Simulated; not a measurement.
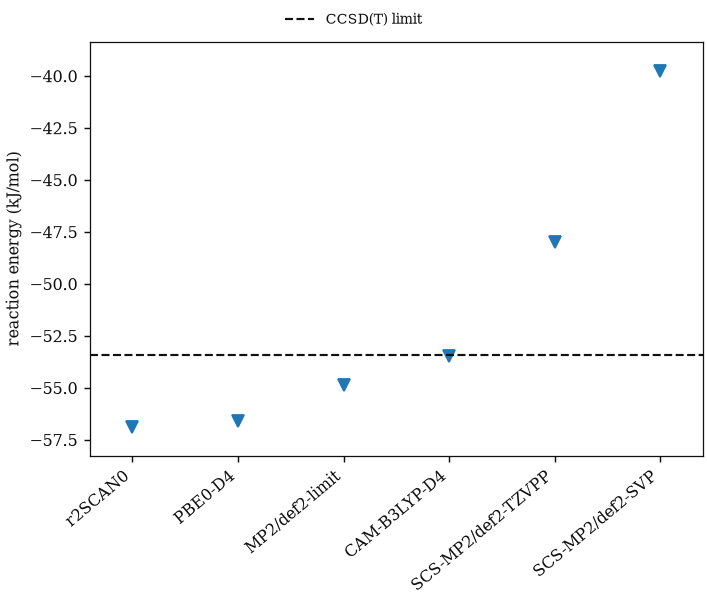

Electronic reaction energy of GeH₄S ([SH][GeH3]) + Cl ([Cl]) [doublet] → GeH₃S ([S][GeH3]) [doublet] + HCl (Cl) (SMILES in brackets) at several levels (functionals in def2-TZVPP unless a basis is named), isolated molecules at PBE0-D4 triple-zeta geometries, minima by their frequencies, no zero-point or thermal terms. The line is frozen-core CCSD(T) at the basis limit (MP2 extrapolated from triple and quadruple zeta, plus CCSD(T) less MP2 in a smaller set). No dispersion term is added to r2SCAN0. The distance of SCS-MP2/def2-TZVPP and SCS-MP2/def2-SVP to the limit includes basis error.

What do zero-point energy and temperature add?

Answer. Zero-point change −5.6 kJ/mol; at 298.15 K and 1 bar the CCSD(T) limit plus thermal terms gives an enthalpy of reaction of −58.0 and a free energy of −62.0 kJ/mol (harmonic PBE0-D4 modes, ideal gas).

Which level comes closest to the line (CCSD(T) limit), and which misses most?

Answer. Closest CAM-B3LYP-D4 (−53.4 kJ/mol), against −53.4 kJ/mol; farthest SCS-MP2/def2-SVP (−39.7 kJ/mol).

Note: no scalar relativity up to krypton; outer-core shells are correlated without core-valence functions, which makes the correlated values less sure.
